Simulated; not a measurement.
# K8Zn8F24: the cost of one run

All numbers are computed with an electronic-structure code (PAW, plane waves).

**1. Starting point**

40 atoms (8 K, 8 Zn, 24 F); a = 8.105 Å, b = 8.105 Å, c = 8.105 Å, α = 90.00°, β = 90.00°, γ = 90.00°.

The runs, in order: (2) PBEsol cell relaxation at the single k point (¼, ¼, ¼), on 1 × NVIDIA H100 80GB HBM3 with 2 threads of AMD EPYC 7R13; (3) HSE06 single point at the Γ point alone, on 1 × NVIDIA H100 80GB HBM3 with 2 threads of AMD EPYC 7R13; (4) r²SCAN single point at the Γ point alone, on 2 threads of AMD EPYC 7R13.

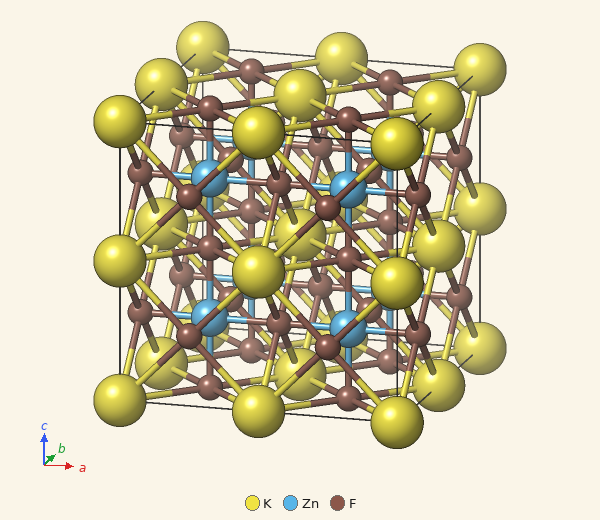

The starting cell, seen slightly off an axis (potassium yellow, zinc blue, fluorine brown). Atoms on faces are repeated.

**2. Relaxing cell and atoms with PBEsol**

in.yaml reads:

```yaml
crystal:
  lattice:
    - [8.104526, 0.000000, 0.000000]
    - [0.000000, 8.104526, 0.000000]
    - [0.000000, 0.000000, 8.104526]
  atoms:
    - { symbol: K, position: [0.000000, 0.000000, 0.000000] }
    - { symbol: K, position: [0.000000, 0.000000, 0.500000] }
    - { symbol: K, position: [0.000000, 0.500000, 0.000000] }
    - { symbol: K, position: [0.000000, 0.500000, 0.500000] }
    - { symbol: K, position: [0.500000, 0.000000, 0.000000] }
    - { symbol: K, position: [0.500000, 0.000000, 0.500000] }
    - { symbol: K, position: [0.500000, 0.500000, 0.000000] }
    - { symbol: K, position: [0.500000, 0.500000, 0.500000] }
    - { symbol: Zn, position: [0.250000, 0.250000, 0.250000] }
    - { symbol: Zn, position: [0.250000, 0.250000, 0.750000] }
    - { symbol: Zn, position: [0.250000, 0.750000, 0.250000] }
    - { symbol: Zn, position: [0.250000, 0.750000, 0.750000] }
    - { symbol: Zn, position: [0.750000, 0.250000, 0.250000] }
    - { symbol: Zn, position: [0.750000, 0.250000, 0.750000] }
    - { symbol: Zn, position: [0.750000, 0.750000, 0.250000] }
    - { symbol: Zn, position: [0.750000, 0.750000, 0.750000] }
    - { symbol: F, position: [0.250000, 0.250000, 0.000000] }
    - { symbol: F, position: [0.250000, 0.250000, 0.500000] }
    - { symbol: F, position: [0.250000, 0.750000, 0.000000] }
    - { symbol: F, position: [0.250000, 0.750000, 0.500000] }
    - { symbol: F, position: [0.750000, 0.250000, 0.000000] }
    - { symbol: F, position: [0.750000, 0.250000, 0.500000] }
    - { symbol: F, position: [0.750000, 0.750000, 0.000000] }
    - { symbol: F, position: [0.750000, 0.750000, 0.500000] }
    - { symbol: F, position: [0.000000, 0.250000, 0.250000] }
    - { symbol: F, position: [0.000000, 0.250000, 0.750000] }
    - { symbol: F, position: [0.000000, 0.750000, 0.250000] }
    - { symbol: F, position: [0.000000, 0.750000, 0.750000] }
    - { symbol: F, position: [0.500000, 0.250000, 0.250000] }
    - { symbol: F, position: [0.500000, 0.250000, 0.750000] }
    - { symbol: F, position: [0.500000, 0.750000, 0.250000] }
    - { symbol: F, position: [0.500000, 0.750000, 0.750000] }
    - { symbol: F, position: [0.250000, 0.000000, 0.250000] }
    - { symbol: F, position: [0.250000, 0.000000, 0.750000] }
    - { symbol: F, position: [0.250000, 0.500000, 0.250000] }
    - { symbol: F, position: [0.250000, 0.500000, 0.750000] }
    - { symbol: F, position: [0.750000, 0.000000, 0.250000] }
    - { symbol: F, position: [0.750000, 0.000000, 0.750000] }
    - { symbol: F, position: [0.750000, 0.500000, 0.250000] }
    - { symbol: F, position: [0.750000, 0.500000, 0.750000] }
  symmetry: { detect: false }
kpoints:
  mp_grid: { grid: [1, 1, 1], shift: [0.25, 0.25, 0.25] }
hamiltonian:
  xc: pbesol
scf:
  occupations: { method: fermi_dirac, width: 0.01 }
relax:
  f_tol: 0.03
  max_steps: 80
  escape_saddle: false
  adjacent_minimum: "off"
  cell: { fix: [shape] }
output:
  forces: true
  eigenvalues: true
  populations: true
```

Launch:

```sh
> dft run in.yaml --threads 2 --pin off --max-ram 20900MiB --runs-dir r --events-out ev --progress --plain --backend cuda --devices 0, --max-vram 18GiB
```

Q: Estimate wall time and peak memory on 1 × NVIDIA H100 80GB HBM3 with 2 threads of AMD EPYC 7R13, shared host.

About 13 s, with a peak of 1.3 GiB on the host.
